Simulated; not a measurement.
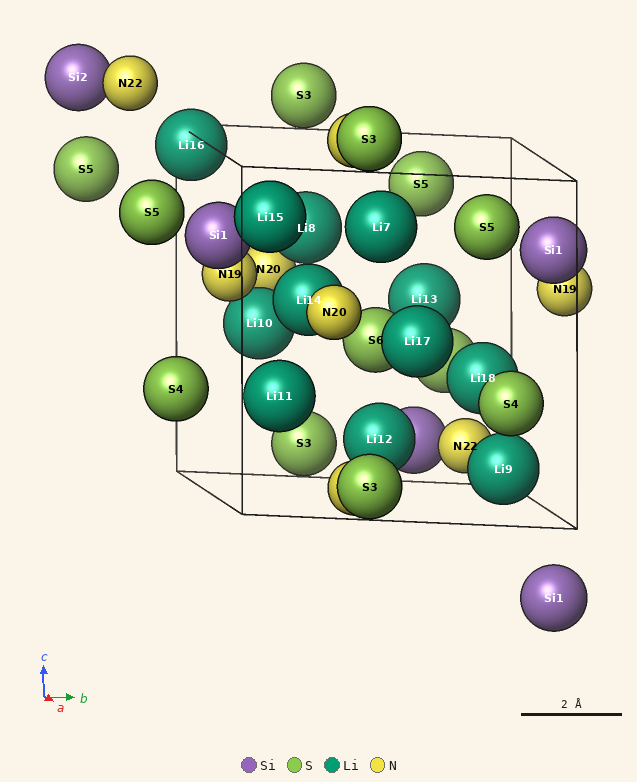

Figure 1. The structure (spheres-only view of the cell of the calculation, seen slightly off an axis; bonded neighbours outside the cell are drawn too; atoms are numbered from 1 in the order of the input).

Run report: Li₆SiS₂N₂, single-point calculation

The run: single-point calculation of Li₆SiS₂N₂ (disordered cell, 22 atoms in the cell). Method and program: DFT PBE+D3(BJ), scalar-relativistic, plane waves, PAW, no spin polarisation.

It belongs to a series of runs on one base structure; here: last frame at 1300 K on a finer mesh. Figures and captions count atoms from 1; the log counts them from 0 in places.

**Log**
```
Engine: dft, aarch64-unknown-linux-gnu
Pseudopotentials: kind: paw
Pseudopotential: Si, paw, valence charge 4, recommended cutoff 420 eV (normal), Si.paw
Pseudopotential: S, paw, valence charge 6, recommended cutoff 420 eV (normal), S.paw
Pseudopotential: Li, paw, valence charge 3, recommended cutoff 420 eV (normal), Li.paw
Pseudopotential: N, paw, valence charge 5, recommended cutoff 420 eV (normal), N.paw
Functional definition: PBE
  parameter kappa = 0.804
  parameter beta = 0.06672455060314922
  exchange = pbe_x(kappa = kappa, mu = beta*pi^2/3)
  correlation = pbe_c(beta = beta)
Crystal: 22 atoms, lattice volume = 340.010 Å³
Basis set: ecut = 420 eV, 6639 PW (Γ), exchange–correlation on 96×96×96 points (8 copies of the dense FFT grid, shifted against one another)
Bands: 66, of which v1, the nominal top of the filled ones, is band 44 counted from 1 (43 counted from 0)
Symmetry: 1 space group operations
Space group: P1 (ITA 1), of the structure as read, at distance tolerance 7.0e-5 Å
k-points: 19 of 36 (time reversal used)
Non-local potential: Si, projectors of the file, l = 0: 2, l = 1: 2, l = 2: 2
Non-local potential: S, projectors of the file, l = 0: 2, l = 1: 2, l = 2: 2
Non-local potential: Li, projectors of the file, l = 0: 3, l = 1: 2, l = 2: 1
Non-local potential: N, projectors of the file, l = 0: 2, l = 1: 2, l = 2: 1
PAW form: soft (Blöchl's): semilocal exchange-correlation on the pseudo side does not see the compensation charge
PAW one-centre angular grid: Si, 110 points (default); XC on 64 Gauss nodes
PAW one-centre angular grid: S, 110 points (default); XC on 64 Gauss nodes
PAW one-centre angular grid: Li, 110 points (default); XC on 64 Gauss nodes
PAW one-centre angular grid: N, 110 points (default); XC on 64 Gauss nodes
Initial density: superposition of atomic densities (neutral atoms: chi_scale 0, normalization atom), corrected by the library's trained network
Initial wavefunctions: pseudopotential atomic-orbital guess
Functional: x = pbe(κ = 0.804, μ = 0.2195149727645171), c = pbe(β = 0.06672455060314922)
SCF iter   1: F=—  HF=-8885.894522 eV  |F-HF|=—  |Δ(HF+E_count)|=         —  Δρ=6.49e-3  dr2=3.46e-1  ethr=1.77e-3  ⟨swp⟩=7.7  Hψ=6139  notcnv=0  defer=75
preconditioner: auto → Resta (q_TF=auto, 2.178 Å⁻¹)  ε∞=3.9  [insulator: Δε(μ)=1.041 eV  Ē_g=9.388 eV  σ=0.112 eV  W_gap=0.98  n_scr=66 (ndim 8)  ℏωp=15.9 eV  f_vac=0.026  D(μ)=0.20/eV (n_scr^D=0)  ε∞_Penn≈3.9]
SCF iter   2: F=—  HF=-8885.854036 eV  |F-HF|=—  |Δ(HF+E_count)|=   4.05e-2  Δρ=5.87e-3  dr2=1.50e-1  ethr=3.93e-4  ⟨swp⟩=2.0  Hψ=1552  notcnv=0  defer=89
SCF iter   3: F=—  HF=-8885.838089 eV  |F-HF|=—  |Δ(HF+E_count)|=   1.59e-2  Δρ=2.38e-3  dr2=4.07e-2  ethr=1.70e-4  ⟨swp⟩=2.0  Hψ=1604  notcnv=0  defer=89
SCF iter   4: F=—  HF=-8885.834331 eV  |F-HF|=—  |Δ(HF+E_count)|=   3.76e-3  Δρ=1.14e-3  dr2=9.44e-3  ethr=4.62e-5  ⟨swp⟩=1.0  Hψ=1444  notcnv=0  defer=89
SCF iter   5: F=—  HF=-8885.833719 eV  |F-HF|=—  |Δ(HF+E_count)|=   6.12e-4  Δρ=4.53e-4  dr2=1.19e-3  ethr=1.07e-5  ⟨swp⟩=2.0  Hψ=1490  notcnv=0  defer=89
SCF iter   6: F=—  HF=-8885.833944 eV  |F-HF|=—  |Δ(HF+E_count)|=   2.25e-4  Δρ=1.75e-4  dr2=2.13e-4  ethr=1.36e-6  ⟨swp⟩=2.0  Hψ=1490  notcnv=0  defer=89
SCF iter   7: F=—  HF=-8885.834060 eV  |F-HF|=—  |Δ(HF+E_count)|=   1.17e-4  Δρ=1.08e-4  dr2=6.91e-5  ethr=2.42e-7  ⟨swp⟩=2.0  Hψ=1561  notcnv=0  defer=89
SCF iter   8: F=—  HF=-8885.834305 eV  |F-HF|=—  |Δ(HF+E_count)|=   2.44e-4  Δρ=4.15e-5  dr2=9.81e-6  ethr=7.85e-8  ⟨swp⟩=2.0  Hψ=1688  notcnv=0  defer=89
SCF iter   9: F=—  HF=-8885.834313 eV  |F-HF|=—  |Δ(HF+E_count)|=   7.99e-6  Δρ=1.59e-5  dr2=1.66e-6  ethr=1.11e-8  ⟨swp⟩=2.0  Hψ=1570  notcnv=0  defer=89
SCF iter  10: F=—  HF=-8885.834315 eV  |F-HF|=—  |Δ(HF+E_count)|=   1.92e-6  Δρ=1.56e-5  dr2=1.17e-6  ethr=1.88e-9  ⟨swp⟩=2.0  Hψ=1736  notcnv=0  defer=89
SCF iter  11: F=—  HF=-8885.834315 eV  |F-HF|=—  |Δ(HF+E_count)|=   2.19e-8  Δρ=7.35e-6  dr2=2.97e-7  ethr=1.32e-9  ⟨swp⟩=2.0  Hψ=1699  notcnv=0  defer=89
SCF iter  12: F=-8885.834315 eV  HF=-8885.834315 eV  |F-HF|=6.35e-9  |Δ(HF+E_count)|=   3.13e-8  Δρ=2.23e-6  dr2=2.38e-8  ethr=1.14e-10  ⟨swp⟩=18.4  Hψ=8505  notcnv=0
SCF 1 converged in 12 iterations: F = -8885.834315 eV  dr2 = 2.38e-8
  greatest PAW one-centre occupation: 1.000 electrons in one spin orbital (limit 2), on the Li atom at site 17 (counted from 0), in its partial waves of l = 0
```

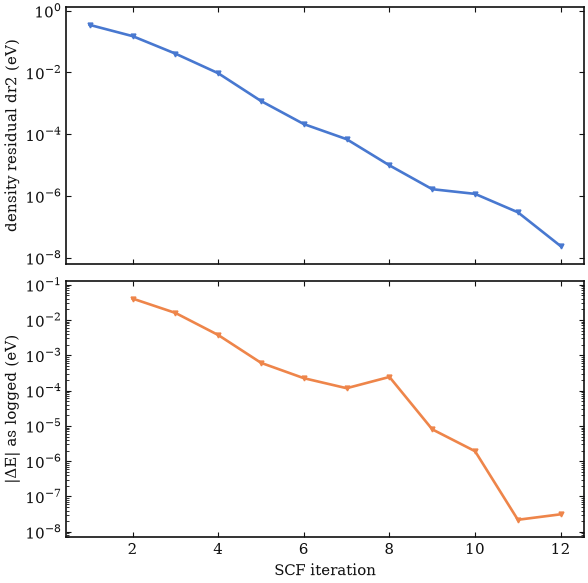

Figure 2. Convergence of the self-consistent field: density residual dr2 and size of the energy change against the SCF iteration. The residual falls at every step.

```
SCF converged after 12 iterations
Free energy (F): -8885.834315 eV
Harris-Foulkes:  -8885.834315 eV  (|F-HF|=6.35e-9)
Internal energy: -8885.791768 eV  (E = F + TS)
E sigma→0 (E₀):  -8885.813042 eV
Entropy (-TS):   -0.042546 eV (-1.934 meV/atom)
Fermi energy:    3.918341 eV
--- Per-component energies (eV) ---
  E_band       = -1139.156535
  E_kinetic    = 1292.499450
  E_local      = -3620.874695  (includes V_loc(G=0)·N_el)
  E_nonlocal   = -49.080268
  E_hartree    = 1203.381505
  E_xc         = -870.406325
  E_vxc        = -917.432189  (∫ρ·V_xc dr)
  E_paw        = -4186.013826  (= ΣΔE_a)
  E_vpaw       = -251.032034  (= ΣTr[D̂ρ^β])
  E_aug_tail   = 0.000563  (compensation charges beyond the density's cutoff)
  E_ewald      = -2650.577167
  E_disp       = -4.721006  (pairwise vdW)
  E_smearing   = -0.042546  (= −TS)
  E_closure    = -0.000000  (closes the sum)
  Σ components = -8885.834315   (vs F -8885.834315, Δ=0.00e0)
--- Forces (eV/Å), atoms counted from 1 ---
  atom   1  Si    -0.28119189    -1.18902136     1.16359621
  atom   2  Si     0.14733804     0.93349872    -0.99996429
  atom   3  S      0.28751792    -0.52731928     0.35946971
  atom   4  S     -0.92111537    -0.05548977    -1.17543077
  atom   5  S      1.02895000     1.01494431     0.72738377
  atom   6  S     -0.25728741    -0.20420639     2.25782406
  atom   7  Li     0.86244695     0.02248260     0.40911208
  atom   8  Li    -0.32445480     0.22270813     0.17848177
  atom   9  Li     0.53776886     0.06191919    -1.44671375
  atom  10  Li     0.05492833    -0.17366919    -0.31556239
  atom  11  Li     0.30373761     1.28850163    -0.01001453
  atom  12  Li     0.69101280    -0.35390849    -1.41987311
  atom  13  Li     0.85954923    -0.24917972     1.17843269
  atom  14  Li    -0.14489196     0.60381697    -1.09149707
  atom  15  Li     0.16488951     0.50411747    -0.36017122
  atom  16  Li     0.82233471    -0.44998020     0.14106220
  atom  17  Li     0.42131201    -0.67406898    -0.20152865
  atom  18  Li    -0.46665054     0.41929967     2.67221063
  atom  19  N     -0.56331025     0.16168980    -0.40092961
  atom  20  N     -0.69570829     0.01475004     0.70302118
  atom  21  N     -1.45066650    -1.13218433    -0.09444465
  atom  22  N     -1.07652115    -0.23867664    -2.27441377
  max |Σ_I F_I| component: 5.05e-5 eV/Å
--- Stress (GPa, compression-positive) ---
       -7.406108       0.731048       0.761453
        0.731047      -1.595994      -2.234943
        0.761453      -2.234941       1.032308
  P = ⅓ Tr σ = -2.6566 GPa (-26.566 kbar)
--- Band table (eV; the first three rows and the last of 19) ---
  k-point 0: bands = ["-43.4797", "-43.2015", "-42.4607", "-42.4071", "-42.3204", "-42.0422", "-41.9758", "-41.9026", "-41.7648", "-41.6218", "-41.4502", "-41.3915", "-13.2063", "-11.2202", "-10.7584", "-9.6059", "-8.6959", "-8.2751", "-7.5490", "-7.2047", "-3.7509", "-2.8012", "-1.8931", "-1.4349", "-1.0634", "-0.8683", "-0.6159", "-0.2040", "-0.0297", "0.1773", "0.2558", "0.4671", "0.6878", "0.7518", "1.3911", "1.4591", "1.6091", "1.6714", "2.4022", "2.6655", "2.7764", "2.9974", "3.2086", "3.5269", "4.3626", "4.7113", "5.2411", "5.7347", "6.0220", "6.3745", "6.7021", "7.0570", "7.2764", "7.4658", "7.7713", "8.1125", "8.1915", "8.6323", "8.7983", "8.9829", "9.0326", "9.3650", "9.5751", "9.9691", "10.3578", "10.3752"]
  k-point 1: bands = ["-43.4797", "-43.2015", "-42.4607", "-42.4071", "-42.3204", "-42.0422", "-41.9758", "-41.9026", "-41.7648", "-41.6218", "-41.4502", "-41.3915", "-13.2059", "-11.2185", "-10.7552", "-9.5831", "-8.7597", "-8.2724", "-7.5475", "-7.1993", "-3.6488", "-2.8335", "-1.8931", "-1.4235", "-1.0478", "-0.7728", "-0.4970", "-0.2187", "-0.0151", "0.1520", "0.2624", "0.4793", "0.6875", "0.8039", "1.1229", "1.3438", "1.5340", "1.7372", "2.1945", "2.5764", "2.7036", "2.9183", "3.2782", "3.4348", "4.4319", "4.8529", "5.5268", "5.8849", "6.1741", "6.3865", "6.6300", "6.9041", "7.0107", "7.6062", "7.9140", "8.2182", "8.3284", "8.6499", "8.7895", "8.9965", "9.0735", "9.2952", "9.5344", "9.9114", "10.1585", "10.4023"]
  k-point 2: bands = ["-43.4797", "-43.2015", "-42.4607", "-42.4071", "-42.3204", "-42.0422", "-41.9758", "-41.9026", "-41.7648", "-41.6218", "-41.4502", "-41.3915", "-13.2048", "-11.2186", "-10.7614", "-9.6071", "-8.6973", "-8.2805", "-7.5489", "-7.2094", "-3.7589", "-2.7736", "-1.7984", "-1.4477", "-1.1436", "-0.8026", "-0.5690", "-0.2571", "0.0058", "0.1269", "0.3123", "0.4474", "0.7044", "0.7722", "1.3219", "1.4130", "1.6334", "1.7176", "2.3206", "2.5262", "2.8097", "3.0375", "3.1601", "3.5046", "4.3904", "4.7555", "5.3077", "5.8717", "5.9892", "6.3513", "6.5637", "6.9410", "7.2729", "7.5120", "7.7393", "8.1853", "8.3260", "8.5576", "8.6762", "8.8835", "9.1486", "9.4190", "9.7379", "9.8742", "9.9332", "10.4268"]
  k-point 18: bands = ["-43.4797", "-43.2015", "-42.4607", "-42.4071", "-42.3204", "-42.0422", "-41.9758", "-41.9026", "-41.7648", "-41.6218", "-41.4502", "-41.3915", "-13.2042", "-11.2166", "-10.7564", "-9.5893", "-8.7599", "-8.2833", "-7.5552", "-7.1976", "-3.6172", "-2.8193", "-1.7339", "-1.4018", "-1.0637", "-0.7796", "-0.5572", "-0.1869", "-0.1425", "0.1662", "0.3234", "0.4504", "0.6331", "0.8420", "1.1702", "1.2733", "1.4522", "1.6769", "2.3194", "2.5716", "2.6508", "2.8947", "3.2483", "3.4248", "4.5308", "4.7276", "5.6115", "5.8416", "6.1820", "6.4625", "6.5630", "6.8881", "7.1310", "7.5645", "7.8985", "8.0718", "8.3591", "8.6105", "8.7860", "8.8651", "9.0559", "9.2715", "9.6666", "9.9224", "10.1134", "10.2724"]
--- Löwdin populations: 22 sites ---
  site symbol       q [e]
     0     Si      3.8729
     1     Si      3.3195
     2      S      5.8536
     3      S      6.7602
     4      S      6.7880
     5      S      7.0668
     6     Li      2.3536
     7     Li      2.3345
     8     Li      2.3148
     9     Li      2.3351
    10     Li      2.3597
    11     Li      2.3028
    12     Li      2.3346
    13     Li      2.3599
    14     Li      2.3858
    15     Li      2.3089
    16     Li      2.3627
    17     Li      2.3178
    18      N      5.9407
    19      N      6.5105
    20      N      6.1126
    21      N      6.2748
  spilling = 0.016252 (of n_electrons = 88.000000)
```

**File populations.tsv**
```
# site	symbol	l	j	q
# orbitals = lowdin
# n_electrons = 88.000000
# spilling = 0.016252
0	Si	0_3S	-	1.495881
0	Si	1_3P	-	2.377008
1	Si	0_3S	-	1.106079
1	Si	1_3P	-	2.213418
2	S	0_3S	-	1.609596
2	S	1_3P	-	4.244041
3	S	0_3S	-	1.725524
3	S	1_3P	-	5.034634
4	S	0_3S	-	1.772782
4	S	1_3P	-	5.015189
5	S	0_3S	-	1.762531
5	S	1_3P	-	5.304257
6	Li	0_1S	-	1.950349
6	Li	0_2S	-	0.403251
7	Li	0_1S	-	1.959597
7	Li	0_2S	-	0.374909
8	Li	0_1S	-	1.953230
8	Li	0_2S	-	0.361591
9	Li	0_1S	-	1.957415
9	Li	0_2S	-	0.377661
10	Li	0_1S	-	1.958934
10	Li	0_2S	-	0.400795
11	Li	0_1S	-	1.963472
11	Li	0_2S	-	0.339350
12	Li	0_1S	-	1.968270
12	Li	0_2S	-	0.366355
13	Li	0_1S	-	1.938009
13	Li	0_2S	-	0.421851
14	Li	0_1S	-	1.951678
14	Li	0_2S	-	0.434147
15	Li	0_1S	-	1.967220
15	Li	0_2S	-	0.341660
16	Li	0_1S	-	1.956401
16	Li	0_2S	-	0.406313
17	Li	0_1S	-	1.943165
17	Li	0_2S	-	0.374666
18	N	0_2S	-	1.605774
18	N	1_2P	-	4.334897
19	N	0_2S	-	1.744868
19	N	1_2P	-	4.765590
20	N	0_2S	-	1.664669
20	N	1_2P	-	4.447923
21	N	0_2S	-	1.604783
21	N	1_2P	-	4.670052
```

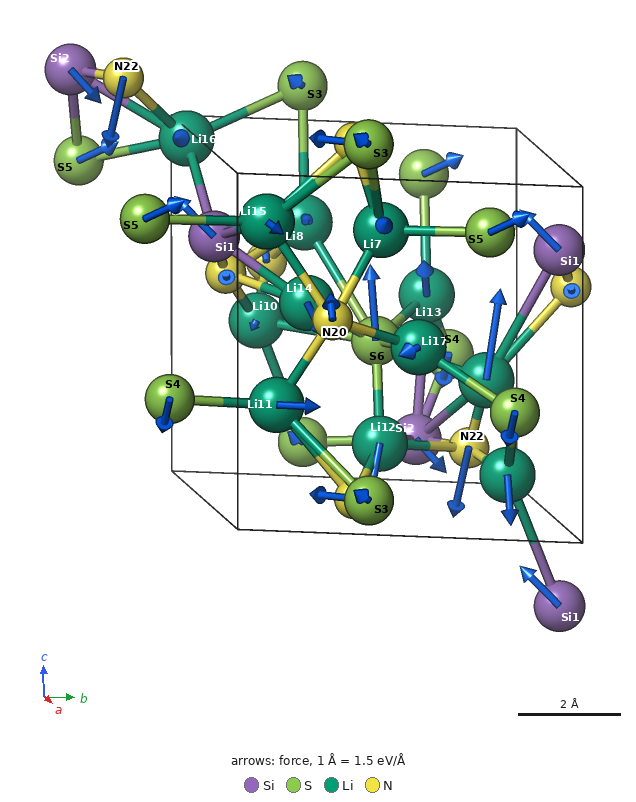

Figure 3. Forces on the atoms as blue arrows (ball-and-stick view of the cell of the calculation, seen slightly off an axis; bonded neighbours outside the cell are drawn too; atoms are numbered from 1 in the order of the input). The largest act on Li18 (2.74 eV/Å); N22 (2.53 eV/Å); S6 (2.28 eV/Å); N21 (1.84 eV/Å), among others. The geometry is not a stationary point of this energy.

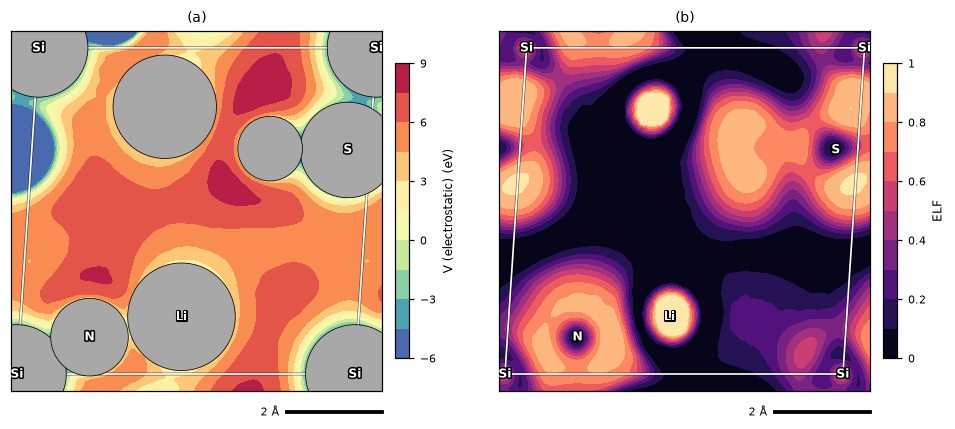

Figure 4. (a) electrostatic potential energy of an electron; (b) ELF on the (001) plane of the calculation cell. Grey discs, where drawn, cover atomic cores. The plane passes through Si, S, Li and N nuclei. Si–N (1.70 Å): the ELF peaks at about 0.85 between the atoms, which marks a polar covalent bond. The strong features right at Li lie inside the PAW spheres (semicore, d or f shells) and say nothing about bonding. Outside the cores the potential energy rises away from the atoms and is highest about 1.3 Å from the nearest atoms; outside the discs it spans about 14 eV, and its zero is arbitrary. Core electrons are frozen (PAW), so the fields are smoothed inside the atomic spheres.

This output came from the following input.

**Input file**
```yaml
crystal:
  lattice:
    - [7.057594, 0.230022, -0.012787]
    - [0.230022, 6.822669, -0.207097]
    - [-0.012787, -0.207097, 7.075294]
  atoms:
    - { symbol: Si, position: [0.4771160663, 0.0324094468, 0.7382549516] }
    - { symbol: Si, position: [0.0678506499, 0.6947558236, 0.12712923] }
    - { symbol: S, position: [0.003074945, 0.3798127589, 0.0964193999] }
    - { symbol: S, position: [0.8500230291, 0.8320463804, 0.3352123298] }
    - { symbol: S, position: [0.8781708593, 0.7549153901, 0.8428317567] }
    - { symbol: S, position: [0.3489593119, 0.5260883341, 0.4430412225] }
    - { symbol: Li, position: [0.7002992251, 0.4739950138, 0.8095855485] }
    - { symbol: Li, position: [0.0934374627, 0.3679209781, 0.7275167995] }
    - { symbol: Li, position: [0.5434829018, 0.8691668767, 0.1111880875] }
    - { symbol: Li, position: [0.0904853594, 0.229594255, 0.4463910557] }
    - { symbol: Li, position: [0.7754872624, 0.1555238271, 0.3189540378] }
    - { symbol: Li, position: [0.452821354, 0.5168023728, 0.170980591] }
    - { symbol: Li, position: [0.0546951428, 0.7291885222, 0.5315255896] }
    - { symbol: Li, position: [0.5514821004, 0.2869469403, 0.5735333639] }
    - { symbol: Li, position: [0.7946164801, 0.1242815532, 0.8356082924] }
    - { symbol: Li, position: [0.1096512034, 0.0232444904, 0.9526605025] }
    - { symbol: Li, position: [0.6988888486, 0.5820611362, 0.4843975513] }
    - { symbol: Li, position: [0.3946384132, 0.8365238911, 0.3518271903] }
    - { symbol: "N", position: [0.3010086137, 0.0995959092, 0.6086406235] }
    - { symbol: "N", position: [0.8321784598, 0.3074171482, 0.5729688997] }
    - { symbol: "N", position: [0.772788721, 0.3818699337, 0.0637552663] }
    - { symbol: "N", position: [0.2753731239, 0.8084547651, 0.1414883653] }
basis:
  ecutwfc: 420
kpoints:
  mp_grid: { grid: [3, 4, 3] }
hamiltonian:
  xc: pbe
  dispersion: d3bj
scf:
  occupations: { method: fermi_dirac, width: 0.112 }
output:
  forces: true
  stress: true
  eigenvalues: true
  populations: true
  write_density: true
  write_potential: true
  elf: true
  volumetric_format: npy
```

Run as:
```bash
dft run input.yaml --threads 2 --pin off --max-ram 5120MiB --backend cpu --events-out ev --progress --plain --runs-dir out
```

**Key numbers**

- outcome: converged
- electrons treated: 88
- free energy: −8885.8343 eV
- Fermi energy: 3.918 eV
- gap on the k-point mesh: 0.77 eV
- pressure: −2.66 GPa
- largest force (length of the vector): 2.745 eV/Å
- hardware: 2 threads of Arm Neoverse V2, 24 GiB of memory available, shared host
- wall time: 38 s (CPU time 75 s)
- peak memory: 0.72 GiB
